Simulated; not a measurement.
The calculation's input:

```
crystal:
  periodic: [false, false, false]
  atoms:
    - {symbol: C, position_ang: [-0.542995, -0.286561, -1.549335]}
    - {symbol: C, position_ang: [0.903395, -0.467721, -1.413567]}
    - {symbol: C, position_ang: [1.504867, 0.406202, -0.411280]}
    - {symbol: C, position_ang: [2.012468, 1.131269, 0.422210]}
    - {symbol: Ge, position_ang: [2.788013, 2.274753, 1.730237]}
    - {symbol: "N", position_ang: [-1.685262, -0.153107, -1.666070]}
    - {symbol: H, position_ang: [1.097206, -1.525067, -1.162746]}
    - {symbol: H, position_ang: [1.367692, -0.292683, -2.399592]}
    - {symbol: H, position_ang: [1.791397, 3.396842, 2.048960]}
    - {symbol: H, position_ang: [3.086645, 1.449072, 2.989223]}
    - {symbol: H, position_ang: [4.087292, 2.859570, 1.158967]}
basis:
  gaussian:
    orbitals: def2-SVPD
magnetization:
  spin_polarized: false
  initial_magnetization: 0
hamiltonian:
  xc: pbe0
output:
  forces: true
  orbitals: {seedname: orbitals}
```

Run with:

```sh
dft run input.yaml --threads 2 --pin off --max-ram 5220MiB --events-out events.jsonl --progress --plain --runs-dir runs
```

Geometry: PBE0-D3(BJ)/def2-SVP.

Level of theory: isolated molecule in a Gaussian basis; Kohn-Sham density functional theory, functional PBE0.

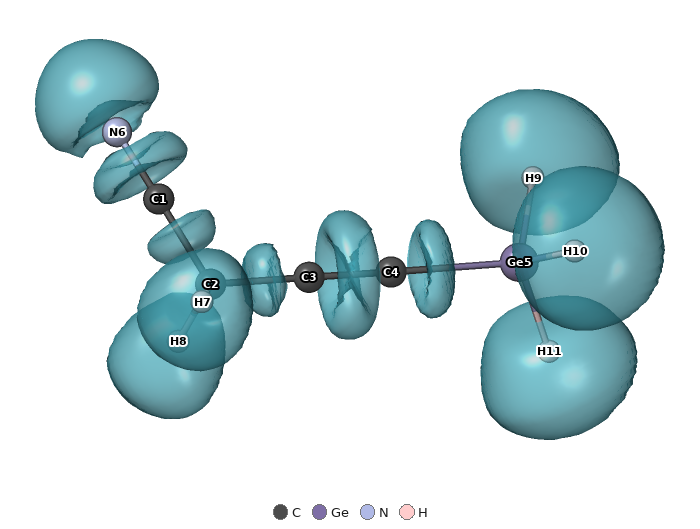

C4H5GeN. Isosurface of the ELF at 0.8 (cyan), seen at a tilt. Only the valence region is drawn (cores and ρ < 0.01 e/Å³ removed).

Question: Where are the electrons localised?

Answer: At this value the surface marks out three regions between bonded C–C atoms (shared pairs), one region between bonded C–N atoms (shared pairs), five regions around hydrogen nuclei, one lobe of the valence shell of C pointing towards Ge (polar bonds) and one lobe on N, pointing away from the bonds (lone pairs).

Values along some short contacts:
C–N (1.16 Å): the ELF peaks at about 0.85 between the atoms: a multiple bond. C–C (1.22 Å): the ELF peaks at about 0.85 between the atoms (a multiple bond).

The run behind this (11 atoms in its input) took 8.1 s on 2 threads of Arm Neoverse V2. The host was shared with other jobs. The program was a development build.
